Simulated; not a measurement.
**GaC (quartet): inputs that go wrong**

2 inputs are run for GaC (quartet) as typed; the log has to tell whether the result can be used and what must change.

Computed with an electronic-structure code, Gaussian basis. Level: the settings change from run to run.

15 further runs of the same task are left out: 5 that didn't finish, 10 set aside as unsound or not needed. Runs told in other sessions of the task aren't counted.

### Step 1. The system

The geometry is a PBE0/def2-TZVP stationary point (not a proven minimum). No spin-orbit coupling is included. The filled d shell of Ga may be among the frozen orbitals whatever the setting's name suggests.

2 atoms, charge 0, spin multiplicity 4.

Atoms are counted from 1 here; the program's logs count them from 0.

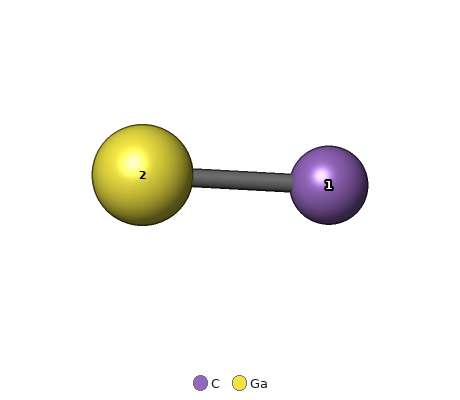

The structure; carbon purple, gallium yellow; atoms are numbered from 1 in the order of the file.

### Step 2. Attempt 1

Contents of in.yaml:

```yaml
crystal:
  periodic: [false, false, false]
  atoms:
    - {symbol: C, position_ang: [0.000000, 0.000000, 0.000000]}
    - {symbol: Ga, position_ang: [0.000000, 0.000000, 2.001600]}
basis:
  gaussian: {orbitals: 6-31G}
magnetization: {spin_polarized: false, initial_magnetization: 3}
correlation: {method: fic_mrcisd_q, electrons: outside_noble_gas, active_space: {window: {electrons: 5, orbitals: 5}, states: [{multiplicity: 4, weights: [-1, 1]}]}}
```

On the command line:

```sh
$ dft run in.yaml --threads 1 --pin off --events-out ev --progress --plain --max-ram 2393MiB
```

The program printed:

```text
Error: set 0 asks for 2 states and needs as many positive weights; it has [-1.0, 1.0]
```

Run time: 0.03 s. Hardware: 1 thread of Arm Neoverse V1, shared host.

Diagnosis: The run was refused. The list of states asked for (weights, spin or count) can't be met. Fix: mend what the message names.

### Step 3. Attempt 2

Contents of in.yaml:

```yaml
crystal:
  periodic: [false, false, false]
  atoms:
    - {symbol: C, position_ang: [0.000000, 0.000000, 0.000000]}
    - {symbol: Ga, position_ang: [0.000000, 0.000000, 2.001600]}
basis:
  gaussian: {orbitals: cc-pVDZ}
magnetization: {spin_polarized: false, initial_magnetization: 3}
hamiltonian: {xc: pbe0}
correlation: {active_space: {window: {electrons: 5, orbitals: 5}}}
```

The command is unchanged.

The program printed:

```text
Error: invalid value for `correlation.active_space`: it starts from restricted Hartree–Fock orbitals; set hamiltonian.xc: hf without magnetization.spin_polarized
```

Wall time 0.03 s (1 thread of Arm Neoverse V1, shared host).

What is wrong: The run was refused. An active space is asked on a functional's orbitals. Fix: start from Hartree-Fock.

### Step 4. How the runs ended

```csv
attempt,level,ended,cause,time
1,"MRCISD+Q(5,5)/6-31G",refused,"the list of states asked for (weights, spin or count) can't be met",0.03 s
2,"CASSCF(5,5)/cc-pVDZ",refused,an active space is asked on a functional's orbitals,0.03 s
```

2 refused.
